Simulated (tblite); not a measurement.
# C₂H₇Ge₂O: geometry relaxation (part 1 of 3)

The run: geometry relaxation of C₂H₇Ge₂O, multiplicity 2. Method and program: GFN2-xTB geometry optimisation, gas phase (tblite 0.8.0).

It belongs to a series of runs on one base structure; here: H removed from Ge.

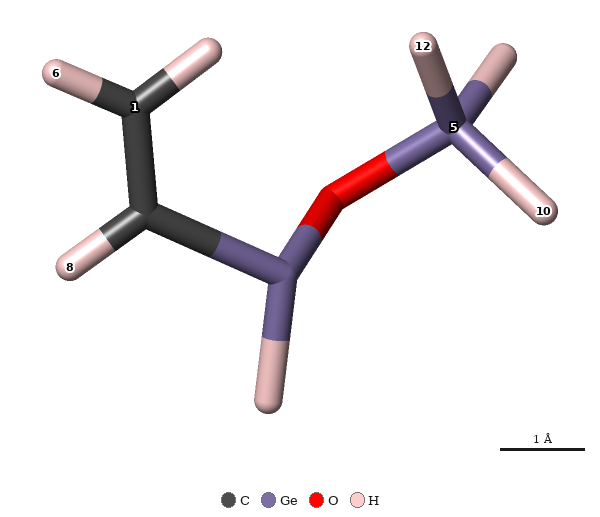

**Figure 1.** The structure as given in the input (stick view, seen at a tilt; atoms are numbered from 1 in the order of the input). Sticks mark near contacts.

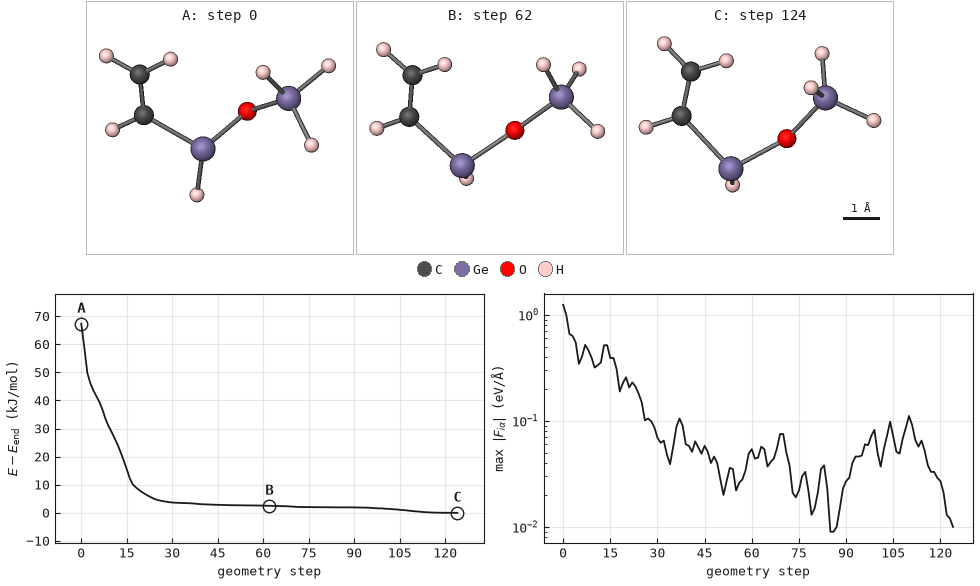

**Figure 2.** Frames of the relaxation (ball-and-stick view, seen at a tilt) above the curves, on which the letters mark them (steps are counted from 0).

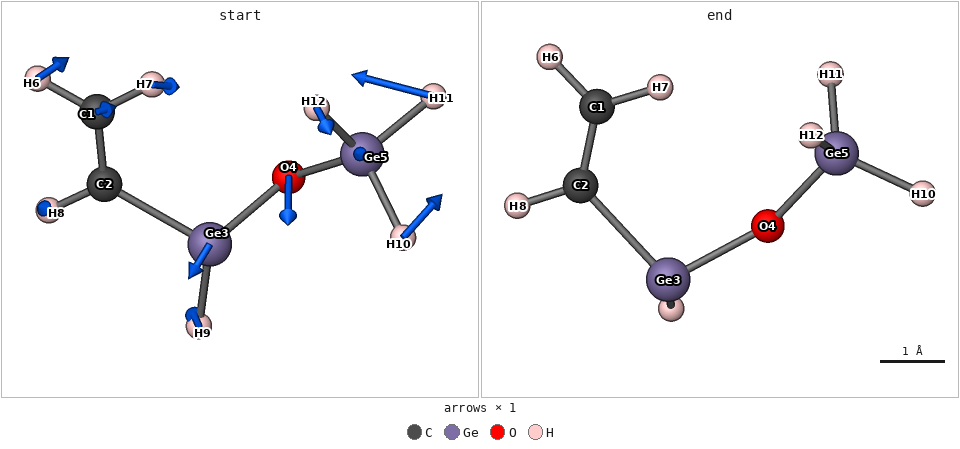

**Figure 3.** Before (left) and after (right) the relaxation, at one scale (ball-and-stick view, seen at a tilt). The blue arrows give the displacements, at true length. The largest move after the best rigid fit is that of H11, 1.35 Å. By element the largest moves are H 1.35 Å, O 1.14 Å, Ge 0.66 Å, C 0.42 Å. Distances before and after: C2–Ge3 1.914 → 2.028 Å, Ge3–H9 1.548 → 1.607 Å, Ge5–H10 1.553 → 1.498 Å, O4–Ge5 1.776 → 1.727 Å. Among the angles that change: Ge3–O4–Ge5 105.5° → 149.9°, O4–Ge3–H9 109.8° → 95.9°, C2–Ge3–H9 110.1° → 104.4°. Over 124 geometry steps the energy falls by 67.3 kJ/mol. The largest force component goes from 1.2 to 0.01 eV/Å. (Atoms are counted from 1 in the order of the input.)

These pictures come from the run below.

### The input
```
{"job": {"kind": "relax", "xc": "GFN2-xTB", "basis": "xTB"}, "charge": 0, "multiplicity": 2}
C      2.004200     0.820000    -0.011700
C      1.818100    -0.384000     0.506600
Ge     0.110300    -1.247400     0.476300
O     -1.089500    -0.223700     1.336500
Ge    -2.209600     0.349000     0.083300
H      2.967000     1.294300     0.017900
H      1.169300     1.353700    -0.478600
H      2.665300    -0.899100     0.982000
H      0.202000    -2.634400     1.157900
H     -2.909000    -0.855600    -0.603600
H     -3.291600     1.251700     0.722500
H     -1.435400     1.174800    -0.979400
```

The first line tells a small driver script what to run in tblite; the rest is the geometry in Å.

Command:
```bash
OMP_NUM_THREADS=1 python <driver script> task.json out
```

### Output
```
step      E/eV     max force
  0    -427.25519    1.629
  1    -427.34179    1.173
  2    -427.43649    0.662
  3    -427.47457    0.669
  4    -427.50131    0.622
  5    -427.52303    0.519
  6    -427.54427    0.502
  7    -427.57208    0.525
  8    -427.60643    0.534
  9    -427.63298    0.422
 10    -427.65453    0.353
 11    -427.67775    0.371
 12    -427.70177    0.415
 13    -427.72973    0.580
 14    -427.75979    0.619
 15    -427.79224    0.573
 16    -427.82571    0.539
 17    -427.84808    0.420
 18    -427.85899    0.277
 19    -427.86830    0.284
 20    -427.87625    0.262
 21    -427.88317    0.216
 22    -427.88966    0.282
 23    -427.89586    0.260
 24    -427.90089    0.213
 25    -427.90486    0.180
 26    -427.90771    0.125
 27    -427.91021    0.136
 28    -427.91176    0.132
 29    -427.91376    0.108
 30    -427.91480    0.088
 31    -427.91555    0.077
 32    -427.91608    0.078
 33    -427.91652    0.061
 34    -427.91686    0.045
 35    -427.91722    0.063
 36    -427.91774    0.095
 37    -427.91855    0.114
 38    -427.91958    0.097
 39    -427.92056    0.083
 40    -427.92127    0.071
 41    -427.92172    0.058
 42    -427.92212    0.070
 43    -427.92260    0.060
 44    -427.92308    0.064
 45    -427.92346    0.065
 46    -427.92376    0.052
 47    -427.92407    0.044
 48    -427.92439    0.050
 49    -427.92468    0.043
 50    -427.92489    0.029
 51    -427.92502    0.025
 52    -427.92513    0.027
 53    -427.92527    0.039
 54    -427.92542    0.040
 55    -427.92556    0.027
 56    -427.92567    0.027
 57    -427.92576    0.029
 58    -427.92588    0.037
 59    -427.92608    0.051
 60    -427.92636    0.054
 61    -427.92666    0.051
 62    -427.92694    0.053
 63    -427.92724    0.058
 64    -427.92758    0.058
 65    -427.92792    0.046
 66    -427.92822    0.045
 67    -427.92849    0.049
 68    -427.92882    0.071
 69    -427.92941    0.093
 70    -427.93027    0.092
 71    -427.93105    0.057
 72    -427.93147    0.041
 73    -427.93161    0.022
 74    -427.93168    0.022
 75    -427.93179    0.024
 76    -427.93194    0.042
 77    -427.93210    0.045
 78    -427.93220    0.029
 79    -427.93224    0.014
 80    -427.93227    0.019
 81    -427.93233    0.027
 82    -427.93244    0.045
 83    -427.93258    0.048
 84    -427.93269    0.029
 85    -427.93273    0.012
 86    -427.93275    0.012
 87    -427.93276    0.012
 88    -427.93279    0.018
 89    -427.93286    0.028
 90    -427.93299    0.034
 91    -427.93319    0.044
 92    -427.93341    0.051
 93    -427.93362    0.053
 94    -427.93387    0.054
 95    -427.93429    0.061
 96    -427.93500    0.078
 97    -427.93589    0.062
 98    -427.93642    0.080
 99    -427.93639    0.107
100    -427.93770    0.062
101    -427.93804    0.042
102    -427.93881    0.055
103    -427.93998    0.072
104    -427.94024    0.129
105    -427.94188    0.088
106    -427.94269    0.060
107    -427.94354    0.054
108    -427.94504    0.075
109    -427.94615    0.117
110    -427.94726    0.131
111    -427.94818    0.115
112    -427.94918    0.071
113    -427.95018    0.078
114    -427.95081    0.075
115    -427.95142    0.062
116    -427.95196    0.047
117    -427.95228    0.040
118    -427.95251    0.034
119    -427.95268    0.032
120    -427.95278    0.027
121    -427.95285    0.022
122    -427.95290    0.016
123    -427.95293    0.013
124    -427.95295    0.010
```

### Trajectory as extended XYZ (Å, eV, eV/Å), 40 of the 125 frames kept, from step=0 to step=124
```
12
Properties=species:S:1:pos:R:3:forces:R:3 step=0 energy=-427.25519
C     2.0042    0.8200   -0.0117   -0.3600   0.0350  -0.1320
C     1.8181   -0.3840    0.5066    1.2370   0.4850   0.7110
Ge    0.1103   -1.2474    0.4763   -0.6890  -0.8590  -1.2000
O    -1.0895   -0.2237    1.3365   -0.2890   0.1280  -0.0600
Ge   -2.2096    0.3490    0.0833   -0.6110   0.3680  -0.3280
H     2.9670    1.2943    0.0179    0.0890   0.2650  -0.1050
H     1.1693    1.3537   -0.4786    0.4680  -0.1140   0.1800
H     2.6653   -0.8991    0.9820   -0.3690   0.0960  -0.3350
H     0.2020   -2.6344    1.1579   -0.0230  -0.1650   0.6820
H    -2.9090   -0.8556   -0.6036    0.3040   0.4090   0.2470
H    -3.2916    1.2517    0.7225    0.4740  -0.3360  -0.0090
H    -1.4354    1.1748   -0.9794   -0.2300  -0.3120   0.3500
12
Properties=species:S:1:pos:R:3:forces:R:3 step=3 energy=-427.47457
C     2.0106    0.8272   -0.0128    0.2820   0.0890   0.1080
C     1.8533   -0.3534    0.5423   -0.5250  -0.2190  -0.1150
Ge    0.0747   -1.2994    0.3874    0.1580   0.0100  -0.1000
O    -1.1141   -0.2194    1.3142   -0.0920  -0.2100  -0.6290
Ge   -2.2462    0.3724    0.0658    0.1870  -0.0840   0.1540
H     2.9679    1.3182    0.0078    0.1120   0.2810  -0.0510
H     1.1916    1.3516   -0.4718   -0.0500   0.1040  -0.0700
H     2.6662   -0.9059    0.9722    0.1860  -0.1210   0.1090
H     0.1982   -2.6495    1.2175   -0.0840  -0.0190   0.3890
H    -2.8872   -0.8237   -0.5859   -0.0210   0.0740  -0.0250
H    -3.2593    1.2299    0.7266   -0.0800   0.1120   0.2370
H    -1.4544    1.1513   -0.9536   -0.0730  -0.0170  -0.0050
12
Properties=species:S:1:pos:R:3:forces:R:3 step=6 energy=-427.54427
C     2.0312    0.8351   -0.0012   -0.1820  -0.1580   0.0580
C     1.8367   -0.3568    0.5445    0.4030   0.2070  -0.2160
Ge    0.0776   -1.3311    0.3398    0.2360  -0.2080   0.2510
O    -1.1275   -0.2493    1.2327    0.3220  -0.3430  -0.0660
Ge   -2.2509    0.3784    0.0721   -0.2350   0.1200  -0.1250
H     2.9801    1.3595   -0.0001   -0.0890  -0.0710   0.1100
H     1.2058    1.3595   -0.4726    0.1430  -0.0100   0.0470
H     2.6707   -0.9157    0.9737   -0.3050   0.0920  -0.0710
H     0.1849   -2.6534    1.2917   -0.0810   0.2020   0.1160
H    -2.8839   -0.8025   -0.5842   -0.2000  -0.0510  -0.1450
H    -3.2530    1.2333    0.7597   -0.0140   0.0620   0.2010
H    -1.4705    1.1423   -0.9465    0.0010   0.1570  -0.1610
12
Properties=species:S:1:pos:R:3:forces:R:3 step=10 energy=-427.65453
C     2.0479    0.8543    0.0120   -0.0250  -0.0040  -0.1380
C     1.8593   -0.3530    0.5012   -0.0670  -0.0220   0.0440
Ge    0.1579   -1.4377    0.3247    0.0770  -0.1940  -0.0260
O    -1.0884   -0.3749    1.0674   -0.2460   0.2060   0.0380
Ge   -2.2930    0.4023    0.0551    0.1570  -0.1540  -0.0770
H     2.9783    1.4052    0.0230    0.0910  -0.1270   0.2310
H     1.2448    1.3784   -0.4711   -0.2470   0.1150  -0.1240
H     2.6364   -0.9241    0.9731    0.3170  -0.0740   0.0670
H     0.1452   -2.6032    1.4485    0.0990   0.1640   0.0640
H    -2.9396   -0.7734   -0.6203   -0.2690   0.1490  -0.0730
H    -3.2423    1.2530    0.8700    0.2870  -0.2050  -0.0130
H    -1.5055    1.1723   -0.9740   -0.1740   0.1480   0.0080
12
Properties=species:S:1:pos:R:3:forces:R:3 step=13 energy=-427.72973
C     2.0440    0.8652   -0.0075    0.0230  -0.2180   0.1880
C     1.8880   -0.3510    0.4802   -0.2420  -0.2540  -0.0120
Ge    0.2254   -1.5478    0.3182   -0.2450   0.5150   0.1030
O    -1.0912   -0.4325    0.9712    0.0070  -0.0670  -0.3130
Ge   -2.3056    0.3959    0.0190    0.2200  -0.1530   0.1340
H     2.9823    1.4013    0.0883   -0.0960   0.0200   0.0210
H     1.2364    1.4056   -0.4878    0.1080  -0.1510   0.0180
H     2.6587   -0.9320    0.9763    0.1510   0.2790  -0.1290
H     0.1387   -2.5307    1.5682    0.1700  -0.0090   0.1420
H    -3.0379   -0.7244   -0.6639   -0.1840   0.1520  -0.0610
H    -3.1733    1.2226    0.9431    0.2280  -0.1940  -0.0870
H    -1.5643    1.2272   -0.9959   -0.1400   0.0800  -0.0040
12
Properties=species:S:1:pos:R:3:forces:R:3 step=16 energy=-427.82571
C     2.0384    0.8482   -0.0037   -0.0860  -0.0200   0.2010
C     1.8914   -0.3849    0.4540    0.1920   0.1010   0.0700
Ge    0.2732   -1.6143    0.3324   -0.1290   0.0510   0.2260
O    -1.0897   -0.5175    0.8053    0.2200  -0.1680  -0.0570
Ge   -2.2964    0.3671   -0.0191   -0.3910   0.2210  -0.2980
H     2.9676    1.3932    0.1764   -0.2820  -0.0660  -0.1420
H     1.2450    1.4107   -0.5042    0.3070  -0.3570   0.1660
H     2.7131   -0.8983    0.9584   -0.1490   0.1540  -0.1740
H     0.1624   -2.4329    1.7379    0.1970   0.0790  -0.1280
H    -3.1945   -0.6314   -0.7283    0.0920   0.1850   0.0700
H    -3.0441    1.1489    1.0234    0.0730  -0.0900   0.0220
H    -1.6652    1.3105   -1.0229   -0.0450  -0.0900   0.0430
12
Properties=species:S:1:pos:R:3:forces:R:3 step=19 energy=-427.86830
C     2.0326    0.8374    0.0198    0.0120   0.0100   0.0510
C     1.9011   -0.4001    0.4482   -0.0580  -0.0620   0.0870
Ge    0.2934   -1.6507    0.3591    0.1180  -0.0860   0.0940
O    -1.0842   -0.5723    0.6931   -0.1990   0.1270  -0.1580
Ge   -2.3217    0.3699   -0.0605   -0.0250   0.0750   0.0520
H     2.9403    1.3905    0.2107    0.0960   0.0950  -0.0510
H     1.2686    1.3833   -0.5024   -0.2270  -0.0300  -0.0600
H     2.7373   -0.8724    0.9373    0.1080  -0.1900   0.1110
H     0.1970   -2.3712    1.8226    0.1490   0.0860  -0.1390
H    -3.2723   -0.5611   -0.7572    0.0100   0.0110   0.0000
H    -2.9654    1.0990    1.0732   -0.0290  -0.0120   0.0650
H    -1.7254    1.3471   -1.0345    0.0470  -0.0220  -0.0520
12
Properties=species:S:1:pos:R:3:forces:R:3 step=22 energy=-427.88966
C     2.0270    0.8323    0.0397   -0.0120  -0.0530  -0.0780
C     1.9092   -0.4121    0.4606    0.0850   0.0130   0.0950
Ge    0.3179   -1.6801    0.3858   -0.0490   0.2300  -0.1560
O    -1.1012   -0.5916    0.6085    0.0720  -0.0940  -0.0880
Ge   -2.3455    0.3862   -0.0799    0.1230  -0.0330   0.1030
H     2.9325    1.4004    0.2194   -0.0320   0.0080  -0.0480
H     1.2556    1.3565   -0.5037   -0.1160  -0.0670   0.0860
H     2.7586   -0.8837    0.9388   -0.0190  -0.0960   0.0810
H     0.2392   -2.3231    1.8504    0.0560   0.0330   0.0600
H    -3.3132   -0.5194   -0.7726   -0.0780  -0.0310  -0.0300
H    -2.9273    1.0703    1.1114   -0.0670   0.0410   0.0360
H    -1.7515    1.3636   -1.0488    0.0390   0.0500  -0.0600
12
Properties=species:S:1:pos:R:3:forces:R:3 step=25 energy=-427.90486
C     2.0263    0.8231    0.0495    0.0160  -0.0140  -0.0540
C     1.9241   -0.4190    0.4849    0.1130   0.0800  -0.0180
Ge    0.3334   -1.6736    0.3809    0.0270   0.0040  -0.0380
O    -1.1063   -0.6234    0.5169    0.0840  -0.0270   0.0620
Ge   -2.3529    0.3999   -0.0793   -0.0580  -0.0400  -0.0900
H     2.9224    1.4187    0.2096   -0.1280  -0.0900  -0.0490
H     1.2294    1.3223   -0.4894    0.0110  -0.1010   0.1490
H     2.7693   -0.9118    0.9551   -0.0590   0.0550   0.0410
H     0.2798   -2.2830    1.8816   -0.0160   0.0500  -0.0430
H    -3.3467   -0.4902   -0.7843   -0.0010   0.0820   0.0720
H    -2.9147    1.0592    1.1507    0.0360  -0.0200  -0.1050
H    -1.7630    1.3770   -1.0667   -0.0230   0.0210   0.0740
12
Properties=species:S:1:pos:R:3:forces:R:3 step=29 energy=-427.91376
C     2.0237    0.8126    0.0432   -0.0100  -0.0140   0.0670
C     1.9368   -0.4215    0.4945   -0.0430  -0.0770  -0.0340
Ge    0.3432   -1.6614    0.3724    0.0090  -0.0610   0.0000
O    -1.1008   -0.6190    0.5230    0.0050   0.0210  -0.0230
Ge   -2.3529    0.3963   -0.0912    0.0680  -0.0070   0.0490
H     2.9096    1.4114    0.1978    0.0420   0.0870  -0.0490
H     1.2045    1.2964   -0.4659   -0.0370  -0.0110   0.0000
H     2.7745   -0.9128    0.9720    0.0390   0.0340   0.0280
H     0.2959   -2.2648    1.8663   -0.0360   0.0030  -0.0140
H    -3.3604   -0.4759   -0.7780   -0.0320  -0.0200  -0.0130
H    -2.9068    1.0520    1.1363   -0.0040   0.0270  -0.0210
H    -1.7660    1.3862   -1.0608    0.0000   0.0170   0.0110
12
Properties=species:S:1:pos:R:3:forces:R:3 step=32 energy=-427.91608
C     2.0231    0.8097    0.0489   -0.0320   0.0130   0.0040
C     1.9395   -0.4282    0.4928    0.0650   0.0380   0.0200
Ge    0.3506   -1.6695    0.3680   -0.0510  -0.0200   0.0260
O    -1.0956   -0.6221    0.5129    0.0300  -0.0030  -0.0270
Ge   -2.3494    0.3957   -0.0907    0.0160  -0.0190   0.0070
H     2.9077    1.4207    0.1872   -0.0540  -0.0180  -0.0090
H     1.1948    1.2860   -0.4562    0.0080  -0.0160  -0.0010
H     2.7774   -0.9107    0.9811    0.0220   0.0100  -0.0180
H     0.2942   -2.2570    1.8664   -0.0320  -0.0150  -0.0130
H    -3.3677   -0.4713   -0.7769    0.0140   0.0040   0.0080
H    -2.9058    1.0549    1.1339    0.0080   0.0160  -0.0010
H    -1.7676    1.3911   -1.0578    0.0060   0.0100   0.0030
12
Properties=species:S:1:pos:R:3:forces:R:3 step=35 energy=-427.91722
C     2.0190    0.8092    0.0536   -0.0090  -0.0130  -0.0290
C     1.9462   -0.4296    0.4946   -0.0270  -0.0140   0.0190
Ge    0.3502   -1.6774    0.3695    0.0570   0.0260   0.0050
O    -1.0897   -0.6256    0.4990    0.0040   0.0030  -0.0080
Ge   -2.3462    0.3939   -0.0907   -0.0190   0.0270  -0.0150
H     2.9000    1.4251    0.1823   -0.0120   0.0050   0.0220
H     1.1898    1.2785   -0.4528   -0.0480   0.0050  -0.0190
H     2.7852   -0.9077    0.9829    0.0390  -0.0070  -0.0090
H     0.2894   -2.2537    1.8693   -0.0390  -0.0280   0.0150
H    -3.3723   -0.4659   -0.7765    0.0280   0.0020   0.0150
H    -2.9005    1.0565    1.1346    0.0210  -0.0030  -0.0010
H    -1.7700    1.3961   -1.0561    0.0070  -0.0040   0.0060
12
Properties=species:S:1:pos:R:3:forces:R:3 step=38 energy=-427.91958
C     2.0043    0.8037    0.0552    0.0200  -0.0330  -0.0010
C     1.9604   -0.4338    0.5051   -0.0760  -0.0380  -0.0210
Ge    0.3628   -1.6888    0.3759    0.0900   0.0370   0.0010
O    -1.0744   -0.6323    0.4639   -0.0450   0.0340  -0.0090
Ge   -2.3412    0.3949   -0.0954    0.0460   0.0400   0.0170
H     2.8754    1.4331    0.1785    0.0130   0.0400   0.0080
H     1.1647    1.2600   -0.4487   -0.0260  -0.0390   0.0180
H     2.8137   -0.9011    0.9833   -0.0340   0.0400  -0.0290
H     0.2684   -2.2516    1.8797   -0.0320  -0.0280   0.0230
H    -3.3785   -0.4514   -0.7726    0.0040  -0.0330  -0.0090
H    -2.8797    1.0576    1.1363    0.0190  -0.0150   0.0270
H    -1.7746    1.4090   -1.0515    0.0200  -0.0030  -0.0230
12
Properties=species:S:1:pos:R:3:forces:R:3 step=41 energy=-427.92172
C     1.9944    0.7990    0.0547   -0.0010   0.0270  -0.0020
C     1.9633   -0.4373    0.5104    0.0100   0.0370  -0.0060
Ge    0.3779   -1.6907    0.3825   -0.0510  -0.0270  -0.0020
O    -1.0633   -0.6320    0.4443    0.0120   0.0090   0.0170
Ge   -2.3323    0.4001   -0.0946    0.0150   0.0000  -0.0130
H     2.8569    1.4429    0.1734   -0.0060  -0.0050  -0.0080
H     1.1447    1.2438   -0.4442   -0.0070  -0.0400   0.0300
H     2.8284   -0.8915    0.9789   -0.0340   0.0160  -0.0070
H     0.2408   -2.2620    1.8834    0.0010  -0.0010  -0.0020
H    -3.3713   -0.4509   -0.7668    0.0120  -0.0060  -0.0030
H    -2.8692    1.0634    1.1376    0.0290  -0.0220   0.0380
H    -1.7691    1.4147   -1.0499    0.0210   0.0150  -0.0410
12
Properties=species:S:1:pos:R:3:forces:R:3 step=45 energy=-427.92346
C     1.9831    0.7974    0.0559   -0.0300  -0.0130   0.0170
C     1.9673   -0.4362    0.5171   -0.0180  -0.0330  -0.0060
Ge    0.3804   -1.6975    0.3863    0.0050   0.0080  -0.0100
O    -1.0509   -0.6277    0.4289    0.0210  -0.0080   0.0200
Ge   -2.3207    0.4067   -0.0990   -0.0030   0.0160  -0.0030
H     2.8372    1.4530    0.1639   -0.0100   0.0120  -0.0180
H     1.1163    1.2162   -0.4317   -0.0220   0.0580  -0.0180
H     2.8395   -0.8806    0.9771    0.0040  -0.0270   0.0260
H     0.2207   -2.2684    1.8848    0.0060   0.0000   0.0090
H    -3.3645   -0.4472   -0.7621    0.0170   0.0120  -0.0090
H    -2.8464    1.0590    1.1462    0.0330  -0.0130   0.0020
H    -1.7608    1.4246   -1.0578   -0.0020  -0.0120  -0.0090
```

Cost: the GFN2-xTB geometry optimisation behind this (12 atoms in its input) took 0.87 s on one thread of Arm Neoverse V1, with a peak memory of 0.24 GiB. The host was shared, so the time is rough.
